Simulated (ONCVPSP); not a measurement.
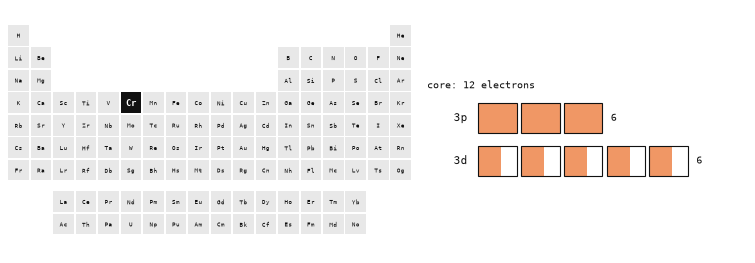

Fig. 1: Left, the place of chromium in the periodic table; right, the valence shells of the reference configuration: a box for each of the 2l + 1 orbitals, shaded by the share of the shell that is filled, with the electron count at the right.

**Run report: Cr, pseudopotential generation**

Chromium (Cr, Z = 24), core [Ne] 3s2, reference valence 3p6 3d6, valence charge 12. Level asked for: ONCV potential, PBE, fully relativistic, made with ONCVPSP 4.0.1.

**Input file**
```
# ATOM AND REFERENCE CONFIGURATION
# atsym  z   nc   nv     iexc    psfile
  Cr 24.00    4    2        4      upf
#
#   n    l    f
    1    0    2.00
    2    0    2.00
    2    1    6.00
    3    0    2.00
    3    1    6.00
    3    2    6.00
#
# PSEUDOPOTENTIAL AND OPTIMIZATION
# lmax
    2
#
#   l,   rc,      ep,       ncon, nbas, qcut
    0    1.50    0.39    3    7    3.80
    1    0.85    0.00    4    8   10.70
    2    1.50    0.00    4    9   10.90
#
# LOCAL POTENTIAL
# lloc, lpopt,  rc(5),   dvloc0
    4    5    0.65    0.00
#
# VANDERBILT-KLEINMAN-BYLANDER PROJECTORs
# l, nproj, debl
    0    2    3.50
    1    3    1.80
    2    2    3.00
#
# MODEL CORE CHARGE
# icmod, fcfact, rcfact
    1    0.55    0.00
#
# LOG DERIVATIVE ANALYSIS
# epsh1, epsh2, depsh
   -3.00    5.00    0.02
#
# OUTPUT GRID
# rlmax, drl
    6.00    0.01
#
# TEST CONFIGURATIONS
# ncnf
    4
# nvcnf
#   n    l    f
    3
    3    1    6.00
    3    2    5.00
    4    0    1.00
#
    2
    3    1    6.00
    3    2    5.00
#
    2
    3    1    6.00
    3    2    4.00
#
    2
    3    1    6.00
    3    2    3.00
#
```

Hardware: 1 CPU thread, shared host.

Command:
```bash
oncvpspr.x < Cr.dat > Cr.out
```

**Output (extracts)**
```
ONCVPSP  (Optimized Norm-Conservinng Vanderbilt PSeudopotential)
relativistic version 4.0.1

ONCVPSP  (Optimized Norm-Conservinng Vanderbilt PSeudopotential)
relativistic version 4.0.1 03/01/2019

While it is not required under the terms of the GNU GPL, it is
suggested that you cite D. R. Hamann, Phys. Rev. B 88, 085117 (2013)
in any publication utilizing these pseudopotentials.

relatom: ldiracfb convergence ERROR n,l,kap,iter,ierr=   3   2  -3   4  -1
```

**Outcome**

| quantity | value |
| --- | --- |
| outcome | refused by the program |

**What went wrong**

The generator stopped with the message “relatom: ldiracfb convergence ERROR n,l,kap,iter,ierr= 3 2 -3 4 -1”.

Timing: the ONCVPSP run behind this lasted 0.03 s of wall time on one thread (processor not recorded).
